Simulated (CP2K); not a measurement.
**BCNBr2 (SMILES N#CB(Br)Br): PM6**

What is the energy change on altering one bond length of BCNBr2 at PM6? 

The calculation is run with CP2K 2026.2.

5 further runs of the same task are left out: 1 that didn't finish, 4 set aside as unsound or not needed.

### Step 1. The molecule

BCNBr2 has 5 atoms, charge 0, and is taken as a singlet. As SMILES, `N#CB(Br)Br`. The shape is that of a GFN2-xTB optimisation.

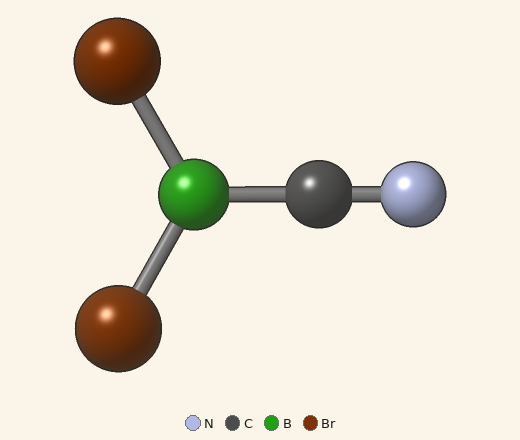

Viewed from a chosen angle; nitrogen light blue, carbon dark grey, boron green, bromine brown.

### Step 2. Energy and gradient at PM6

gas.inp

```
&GLOBAL
  PROJECT gas
  RUN_TYPE ENERGY_FORCE
  PRINT_LEVEL MEDIUM
&END GLOBAL
&FORCE_EVAL
  METHOD Quickstep
  &DFT
    ! Quickstep
    &QS
      METHOD PM6
      EPS_DEFAULT 1.0E-10
      &SE
        &COULOMB
          CUTOFF [angstrom] 50
          RC_RANGE [angstrom] 0
        &END COULOMB
        &EXCHANGE
          CUTOFF [angstrom] 50
          RC_RANGE [angstrom] 0
        &END EXCHANGE
      &END SE
    &END QS
    ! cluster boundary conditions
    &POISSON
      PERIODIC NONE
      POISSON_SOLVER ANALYTIC
    &END POISSON
    &SCF
      SCF_GUESS ATOMIC
      EPS_SCF 1.0E-06
      MAX_SCF 150
      ADDED_MOS 4
      &DIAGONALIZATION
        ALGORITHM STANDARD
      &END DIAGONALIZATION
      &MIXING
        METHOD DIRECT_P_MIXING
        ALPHA 0.4
      &END MIXING
    &END SCF
    &PRINT
      &MOMENTS
        PERIODIC F
        REFERENCE COM
        MAX_MOMENT 1
      &END MOMENTS
      &MO ON
        ENERGIES T
        OCCUPATION_NUMBERS T
        NDIGITS 6
        &EACH
          QS_SCF 0
        &END EACH
        ADD_LAST NUMERIC
      &END MO
      &HIRSHFELD OFF
      &END HIRSHFELD
    &END PRINT
  &END DFT
  ! structure
  &SUBSYS
    &CELL
      ABC 19.4 19.1 18
      PERIODIC NONE
    &END CELL
    &COORD
      N      1.577230    -1.022160     1.146030
      C      0.762620    -0.490510     0.537300
      B     -0.331360     0.216420    -0.247030
      Br    -1.835780    -0.748620    -0.810840
      Br    -0.172700     2.044870    -0.625470
    &END COORD
    &TOPOLOGY
      &CENTER_COORDINATES
      &END CENTER_COORDINATES
    &END TOPOLOGY
  &END SUBSYS
  &PRINT
    &FORCES ON
    &END FORCES
  &END PRINT
&END FORCE_EVAL
```

Launch:

```bash
$ OMP_NUM_THREADS=1 cp2k.psmp gas.inp > gas.out
```

The program printed:

```text
CP2K| version string:                                       CP2K version 2026.2
 CP2K| Input file name                                                   gas.inp

 GLOBAL| Basis set file name                                           BASIS_SET
 GLOBAL| Potential file name                                           POTENTIAL
 GLOBAL| Coordinate file name                                      __STD_INPUT__
 GLOBAL| Method name                                                        CP2K
 GLOBAL| Project name                                                        gas
 GLOBAL| Run type                                                   ENERGY_FORCE
 GLOBAL| FFT library                                                       FFTW3
 GLOBAL| Diagonalization library                                       ScaLAPACK
 GLOBAL| Global print level                                               MEDIUM
 GLOBAL| Total number of message passing processes                             1
 GLOBAL| Number of threads for this process                                    1
 GLOBAL| CPU model name            Intel(R) Xeon(R) Platinum 8375C CPU @ 2.90GHz

 CELL| Volume [angstrom^3]:                                          6669.720000
 CELL| Vector a [angstrom]:      19.400     0.000     0.000   |a| =    19.400000
 CELL| Vector b [angstrom]:       0.000    19.100     0.000   |b| =    19.100000
 CELL| Vector c [angstrom]:       0.000     0.000    18.000   |c| =    18.000000
 CELL| Angle (b,c), alpha [degree]:                                    90.000000
 CELL| Angle (a,c), beta  [degree]:                                    90.000000
 CELL| Angle (a,b), gamma [degree]:                                    90.000000
 CELL| Numerically orthorhombic:                                             YES
 CELL| Periodicity                                                          NONE

 GENERATE|  Preliminary Number of Bonds generated:                             0
 GENERATE|  Achieved consistency in connectivity generation.

                                   2008 - 2015

 SEMIEMPIRICAL|                             Coulomb Integral cutoff/taper values
 SEMIEMPIRICAL| Cutoff [a.u.]                                             94.486
 SEMIEMPIRICAL| Taper  [a.u.]                                             94.486
 SEMIEMPIRICAL| Range  [a.u.]                                              0.000

 SEMIEMPIRICAL|                            Exchange Integral cutoff/taper values
 SEMIEMPIRICAL| Cutoff [a.u.]                                             94.486
 SEMIEMPIRICAL| Taper  [a.u.]                                             94.486
 SEMIEMPIRICAL| Range  [a.u.]                                              0.000

 ATOMIC KIND INFORMATION

  1. Atomic kind: N                                     Number of atoms:       1

     Orbital Basis Set                                           Nitrogen_STO-6G

       Number of orbital shell sets:                                           2
       Number of orbital shells:                                               2
       Number of primitive Cartesian functions:                               12
       Number of Cartesian basis functions:                                    4
       Number of spherical basis functions:                                    4
       Norm type:                                                              2

     AE Potential information for                                       Nitrogen
       Gaussian exponent of the core charge distribution:               3.555556
       Electronic configuration (s p d ...):                       2   3   0   0

  2. Atomic kind: C                                     Number of atoms:       1

     Orbital Basis Set                                             Carbon_STO-6G

       Number of orbital shell sets:                                           2
       Number of orbital shells:                                               2
       Number of primitive Cartesian functions:                               12
       Number of Cartesian basis functions:                                    4
       Number of spherical basis functions:                                    4
       Norm type:                                                              2

     AE Potential information for                                         Carbon
       Gaussian exponent of the core charge distribution:               3.373250
       Electronic configuration (s p d ...):                       2   2   0   0

  3. Atomic kind: B                                     Number of atoms:       1

     Orbital Basis Set                                              Boron_STO-6G

       Number of orbital shell sets:                                           2
       Number of orbital shells:                                               2
       Number of primitive Cartesian functions:                               12
       Number of Cartesian basis functions:                                    4
       Number of spherical basis functions:                                    4
       Norm type:                                                              2

     AE Potential information for                                          Boron
       Gaussian exponent of the core charge distribution:               2.974420
       Electronic configuration (s p d ...):                       2   1   0   0

  4. Atomic kind: Br                                    Number of atoms:       2

     Orbital Basis Set                                            Bromine_STO-6G

       Number of orbital shell sets:                                           3
       Number of orbital shells:                                               3
       Number of primitive Cartesian functions:                               18
       Number of Cartesian basis functions:                                   10
       Number of spherical basis functions:                                    9
       Norm type:                                                              2

     AE Potential information for                                        Bromine
       Gaussian exponent of the core charge distribution:               1.538935
       Electronic configuration (s p d ...):                       2   5   0   0

 MOLECULE KIND INFORMATION

 All atoms are their own molecule, skipping detailed information

 TOTAL NUMBERS AND MAXIMUM NUMBERS

  Total number of            - Atomic kinds:                                   4
                             - Atoms:                                          5
                             - Shell sets:                                    12
                             - Shells:                                        12
                             - Primitive Cartesian functions:                 72
                             - Cartesian basis functions:                     32
                             - Spherical basis functions:                     30

  Maximum angular momentum of the orbital basis functions:                     2

 MODULE QUICKSTEP: ATOMIC COORDINATES IN ANGSTROM

   Atom Kind Element         X             Y             Z       Z(eff)     Mass
      1    1 N     7     11.406505      8.016485      9.978435   5.0000  14.0067
      2    2 C     6     10.591895      8.548135      9.369705   4.0000  12.0107
      3    3 B     5      9.497915      9.255065      8.585375   3.0000  10.8110
      4    4 Br   35      7.993495      8.290025      8.021565   7.0000  79.9040
      5    4 Br   35      9.656575     11.083515      8.206935   7.0000  79.9040

 SCF PARAMETERS         Density guess:                                    ATOMIC
                        --------------------------------------------------------
                        max_scf:                                             150
                        max_scf_history:                                       0
                        max_diis:                                              4
                        --------------------------------------------------------
                        eps_scf:                                        1.00E-06
                        eps_scf_history:                                0.00E+00
                        eps_diis:                                       1.00E-01
                        eps_eigval:                                     1.00E-05
                        --------------------------------------------------------
                        level_shift [a.u.]:                             0.000000
                        added MOs                                         4    0
                        --------------------------------------------------------
                        Mixing method:                           DIRECT_P_MIXING
                        --------------------------------------------------------
                        No outer SCF

 PW_GRID| Information for grid number                                          1
 PW_GRID| Cutoff [a.u.]                                                      1.0
 PW_GRID| spherical cutoff:                                                   NO
 PW_GRID|   Bounds   1             -9       8                Points:          18
 PW_GRID|   Bounds   2             -9       8                Points:          18
 PW_GRID|   Bounds   3             -7       7                Points:          15
 PW_GRID| Volume element (a.u.^3)   9.261         Volume (a.u.^3)     45009.5021
 PW_GRID| Grid span                                                    FULLSPACE

 POISSON| Solver                                                        ANALYTIC
 POISSON| Periodicity                                                       NONE

 Extrapolation method: initial_guess

 Number of electrons:                                                         26
 Number of occupied orbitals:                                                 13
 Number of molecular orbitals:                                                17

 Number of orbital functions:                                                 30
 Number of independent orbital functions:                                     30

 SCF WAVEFUNCTION OPTIMIZATION

  Step     Update method      Time    Convergence         Total energy    Change
  ------------------------------------------------------------------------------
     1 P_Mix/Diag. 0.40E+00    0.0     0.62121142       -25.8937651323 -2.59E+01
     2 P_Mix/Diag. 0.40E+00    0.0     0.38810793       -27.2425200725 -1.35E+00
     3 P_Mix/Diag. 0.40E+00    0.0     0.24933659       -28.2141236683 -9.72E-01
     4 P_Mix/Diag. 0.40E+00    0.0     0.15865299       -28.8588455365 -6.45E-01
     5 P_Mix/Diag. 0.40E+00    0.0     0.10076344       -29.2689710996 -4.10E-01
     6 P_Mix/Diag. 0.40E+00    0.0     0.07212706       -29.5238716692 -2.55E-01
     7 DIIS/Diag.  0.37E-02    0.0     0.07624619       -29.6801999496 -1.56E-01
     8 DIIS/Diag.  0.30E-03    0.0     0.00148010       -29.9204302176 -2.40E-01
     9 DIIS/Diag.  0.41E-03    0.0     0.00097608       -29.9204334027 -3.19E-06
    10 DIIS/Diag.  0.57E-03    0.0     0.00065615       -29.9204333320  7.07E-08
    11 DIIS/Diag.  0.56E-04    0.0     0.00023075       -29.9204340187 -6.87E-07
    12 DIIS/Diag.  0.19E-04    0.0     0.00013030       -29.9204340965 -7.78E-08
    13 DIIS/Diag.  0.53E-05    0.0     0.00002020       -29.9204341121 -1.56E-08
    14 DIIS/Diag.  0.11E-05    0.0     0.00000390       -29.9204341126 -5.02E-10
    15 DIIS/Diag.  0.49E-06    0.0     0.00000134       -29.9204341126 -2.19E-11
    16 DIIS/Diag.  0.50E-07    0.0     0.00000013       -29.9204341126 -2.61E-12

  *** SCF run converged in    16 steps ***

  Core-core repulsion energy [eV]:                           1261.95922038900289
  Core Hamiltonian energy [eV]:                             -1261.96057089507872
  Two-electron integral energy [eV]:                        -1628.35013457481728
  Electronic energy [eV]:                                   -2076.13563818248713

  Total energy [eV]:                                         -814.17641779348457

  Atomic reference energy [eV]:                               814.12577766718948
  Heat of formation [kcal/mol]:                                -1.16778914716597

 MO| EIGENVALUES AND OCCUPATION NUMBERS
 MO|
 MO|  Index      Eigenvalue [a.u.]        Eigenvalue [eV]             Occupation
 MO|      1              -1.175085             -31.975690               2.000000
 MO|      2              -1.023251             -27.844068               2.000000
 MO|      3              -1.017630             -27.691132               2.000000
 MO|      4              -0.781390             -21.262714               2.000000
 MO|      5              -0.608053             -16.545976               2.000000
 MO|      6              -0.555370             -15.112378               2.000000
 MO|      7              -0.538449             -14.651931               2.000000
 MO|      8              -0.487543             -13.266718               2.000000
 MO|      9              -0.474609             -12.914762               2.000000
 MO|     10              -0.466076             -12.682565               2.000000
 MO|     11              -0.421801             -11.477788               2.000000
 MO|     12              -0.421084             -11.458273               2.000000
 MO|     13              -0.407130             -11.078559               2.000000
 MO|     14              -0.080720              -2.196515               0.000000
 MO|     15              -0.070230              -1.911051               0.000000
 MO|     16              -0.015879              -0.432101               0.000000
 MO|     17               0.046189               1.256880               0.000000
 MO| Sum:                                                              26.000000
 MO| E(Fermi):           -0.407130 a.u.        -11.078559 eV
 MO| Band gap:            0.326409 a.u.          8.882044 eV

 POPULATION ANALYSIS

  # Atom   Element   Kind        Atomic population                    Net charge
       1      N         1                 5.121012                     -0.121012
       2      C         2                 4.093382                     -0.093382
       3      B         3                 2.600714                      0.399286
       4      Br        4                 7.092674                     -0.092674
       5      Br        4                 7.092218                     -0.092218
 # Total charge                          26.000000                     -0.000000

 SE_DIPOLE| Dipole type                                             non-periodic
 SE_DIPOLE| Moment [a.u.]           0.59761086      -0.39051988       0.44198606
 SE_DIPOLE| Moment [Debye]          1.51897514      -0.99260243       1.12341641
 SE_DIPOLE| Derivative [a.u.]       0.00000000       0.00000000       0.00000000

 ENERGY| Total FORCE_EVAL ( QS ) energy [hartree]            -29.920434112626637

 FORCES| Atomic forces [hartree/bohr]
 FORCES|   Atom     x               y               z               |f|
 FORCES|      1  1.29029253E-02 -8.27136567E-03  8.88024361E-03   1.77132633E-02
 FORCES|      2 -7.12916204E-03  4.58427630E-03 -4.37724281E-03   9.53943369E-03
 FORCES|      3 -4.24950355E-03  2.72529215E-03 -3.17377043E-03   5.96307944E-03
 FORCES|      4 -4.17060274E-03 -5.13562659E-03 -1.07249543E-03   6.70215146E-03
 FORCES|      5  2.64634305E-03  6.09742381E-03 -2.56734946E-04   6.65188857E-03
 FORCES| Sum    -3.33066907E-16  7.49400542E-16  1.11022302E-16
 FORCES| Total atomic force                                       8.27563102E-16

 MEMORY| Estimated peak process memory [MiB]                                 188

 -------------------------------------------------------------------------------
 ----                             MULTIGRID INFO                            ----
 -------------------------------------------------------------------------------
 total grid count     :          2970              cutoff [a.u.]            1.00

 -------------------------------------------------------------------------------
 -                                                                             -
 -                                T I M I N G                                  -
 -                                                                             -
 -------------------------------------------------------------------------------
 SUBROUTINE                       CALLS  ASD         SELF TIME        TOTAL TIME
                                MAXIMUM       AVERAGE  MAXIMUM  AVERAGE  MAXIMUM
 CP2K                                 1  1.0    0.006    0.006    0.071    0.071
 qs_forces                            1  2.0    0.000    0.000    0.054    0.054
 qs_energies                          1  3.0    0.000    0.000    0.050    0.050
 scf_env_do_scf                       1  4.0    0.000    0.000    0.047    0.047
 scf_env_do_scf_inner_loop           16  5.0    0.001    0.001    0.047    0.047
 qs_scf_new_mos                      16  6.0    0.000    0.000    0.033    0.033
 calculate_dm_sparse                 16  7.0    0.000    0.000    0.018    0.018
 cp_dbcsr_plus_fm_fm_t               16  8.0    0.000    0.000    0.017    0.017
 dbcsr_multiply_generic              16  9.0    0.001    0.001    0.013    0.013
 rebuild_ks_matrix                   17  6.8    0.000    0.000    0.013    0.013
 build_se_fock_matrix                17  7.8    0.000    0.000    0.013    0.013
 qs_ks_update_qs_env                 16  6.0    0.000    0.000    0.011    0.011
 build_fock_matrix_coulomb           17  8.8    0.003    0.003    0.008    0.008
 qs_init_subsys                       1  2.0    0.001    0.001    0.007    0.007
 make_m2s                            32 10.0    0.000    0.000    0.007    0.007
 -------------------------------------------------------------------------------

 -------------------------------------------------------------------------------
```

Run time: 1.1 s. Hardware: 1 thread of Intel Xeon Platinum 8375C at 2.90GHz (Ice Lake), shared host; peak memory 0.19 GiB.

(Continued in part 2 of 2.)
